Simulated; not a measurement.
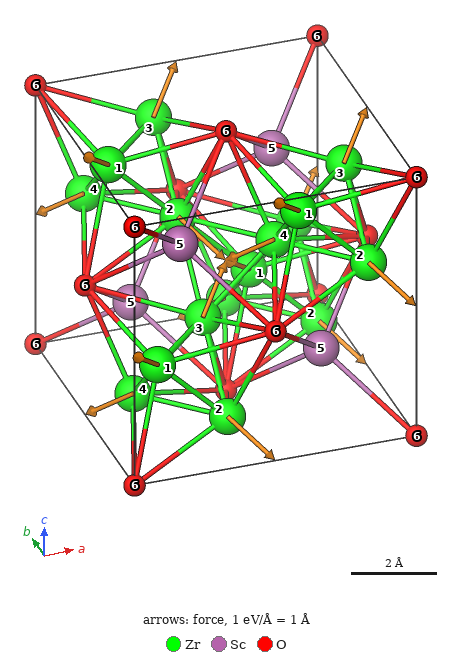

Starting geometry of crystalline Zr4ScO (a generated structure, set up in F-43m) (coarse preliminary run) with the computed forces as orange arrows. Style: ball-and-stick. Shown: the conventional cell (4 times the calculation's cell), from a free direction. Lengths and directions refer to the drawn axes.

All numbers below come from DFT PBE, scalar-relativistic, plane waves, PAW. Set-up: plane-wave cutoff 420 eV; k-point mesh 4 × 4 × 4; occupations gaussian; smearing width 0.1 eV; no spin polarisation; cell and atoms relaxed; force threshold 0.04 eV/Å; at most 70 steps.

What follows when this structure is relaxed?

It isn't relaxed: the largest force vector, on Zr atoms, is 1.53 eV/Å. The atoms end up moving mostly along the starting forces (cosine between the two patterns 1.00). The energy falls by 1085 meV per atom in 6 accepted moves (9 points after the start). The largest force component goes from 0.88 to 0.0043 eV/Å. Pressure: 61.04 GPa at the start and 0.29 GPa at the end. The line search rejected the trial step at point 7 of the run, counted from 0. At 2 points the geometry stayed and the basis and grid were re-selected for the new cell (energy shift of 42.9 meV per atom at most each time). The largest moves relative to the cell, 0.063 Å, are those of Zr1, Zr2, Zr3 and Zr4. Zr4 goes along [−1 1 −1]. Sc and O stay in place. Cell: a = b = c 7.048 → 8.133 Å (+15.4 %). Volume +53.6 %. Some distances before and after: Zr1–Zr2 2.471 → 2.955 Å, Sc5–O6 3.052 → 3.522 Å, Zr1–O6 2.920 → 3.380 Å, Zr1–Sc5 2.924 → 3.363 Å. The space group stays F-43m (No. 216). The run took 22 s on 1 thread of Intel(R) Xeon(R) 6975P-C (Granite Rapids) (shared host), peak memory 0.43 GiB.
